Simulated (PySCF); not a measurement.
**At⁺: atomic calculation**

System: At⁺, configuration 1s2 2s2 2p6 3s2 3p6 3d10 4s2 4p6 4d10 4f14 5s2 5p6 5d10 6s1 6p5, multiplicity 3.
Method: unrestricted LDA, cc-pVQZ-DK3, spin-free X2C-1e, Gaussian nucleus (PySCF).

The input:
```python
from pyscf import gto, scf, dft, mp, cc
import basis_set_exchange as bse
mol = gto.M(atom="At 0 0 0", charge=1, spin=2, symmetry="D2h",
            basis=gto.basis.parse(bse.get_basis("cc-pVQZ-DK3", elements=["At"], fmt="nwchem")),
            nucmod="G")
mf = dft.UKS(mol, xc="LDA,VWN").sfx2c1e()
mf.irrep_nelec = {'Ag': (12, 11), 'B1g': (3, 3), 'B2g': (3, 3), 'B3g': (3, 3), 'Au': (1, 1), 'B1u': (7, 7), 'B2u': (7, 7), 'B3u': (7, 6)}
mf.kernel()
```

The script is an equivalent of what the driver set up; the driver started from orbitals of its own, so the log can be shorter than this script's would be, and it computed the properties (radii, ⟨L²⟩, response) afterwards. It held the occupations shell by shell, which the script's counts by irreducible representation don't always enforce.

Log (extracts):
```
damping factor = 0
level_shift factor = 0
DIIS = <class 'pyscf.scf.diis.CDIIS'>
diis_start_cycle = 1
diis_space = 10
diis_damp = 0
SCF conv_tol = 1e-09
SCF conv_tol_grad = None
number electrons alpha = 43  beta = 41
XC functionals = LDA,VWN
    P. A. M. Dirac.,  Math. Proc. Cambridge Philos. Soc. 26, 376 (1930)
    F. Bloch.,  Z. Phys. 57, 545 (1929)
    S. H. Vosko, L. Wilk, and M. Nusair.,  Can. J. Phys. 58, 1200 (1980)
cycle= 1 E= -22856.3804035965  delta_E= -0.0201  |g|= 0.0372  |ddm|= 3.11
cycle= 2 E= -22856.3808305026  delta_E= -0.000427  |g|= 0.00904  |ddm|= 0.341
cycle= 3 E= -22856.380872369  delta_E= -4.19e-05  |g|= 0.00535  |ddm|= 0.147
cycle= 4 E= -22856.3808792186  delta_E= -6.85e-06  |g|= 0.000178  |ddm|= 0.048
cycle= 5 E= -22856.3808792324  delta_E= -1.38e-08  |g|= 1.17e-05  |ddm|= 0.00168
cycle= 6 E= -22856.3808792325  delta_E= -1.06e-10  |g|= 1.09e-06  |ddm|= 0.000128
converged SCF energy = -22856.3808792325  <S^2> = 2.0022147  2S+1 = 3.0014761
```

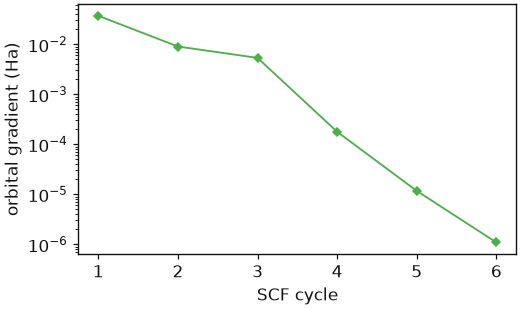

Fig. 1: Convergence: orbital gradient against the SCF cycle. The residual falls at every step. It goes from 0.037 to 1.1×10⁻⁶ in 6 steps.

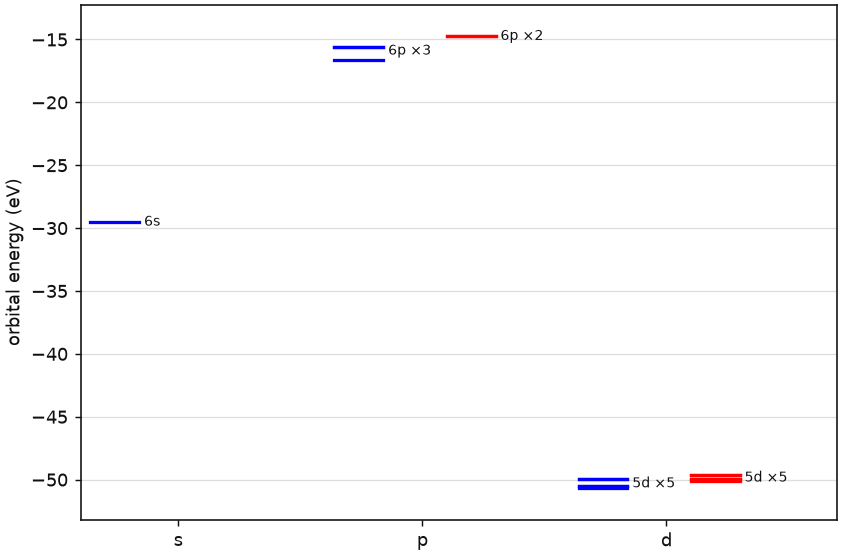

Fig. 2: Orbital energies of the mean field, from the top down to −50.7 eV, by angular momentum, α spin at the left of each column and β at the right; ×n counts the orbitals under one label. Empty levels that the record names by l alone aren't drawn. The highest filled orbital is 6p β at −14.8 eV, the lowest empty one s β at −28.3 eV.

Key numbers:

- outcome: converged
- total energy: −22856.3809 hartree
- ⟨S²⟩: 2.002
- ⟨L²⟩: 2.02
- SCF iterations: 6
- hardware: 1 CPU thread, shared host
- CPU time: 4.1 s (integrals apart)

Notes:

The driver held the occupations shell by shell, and empty s and p levels lie below the filled 6p. This is not the ground configuration of the species.
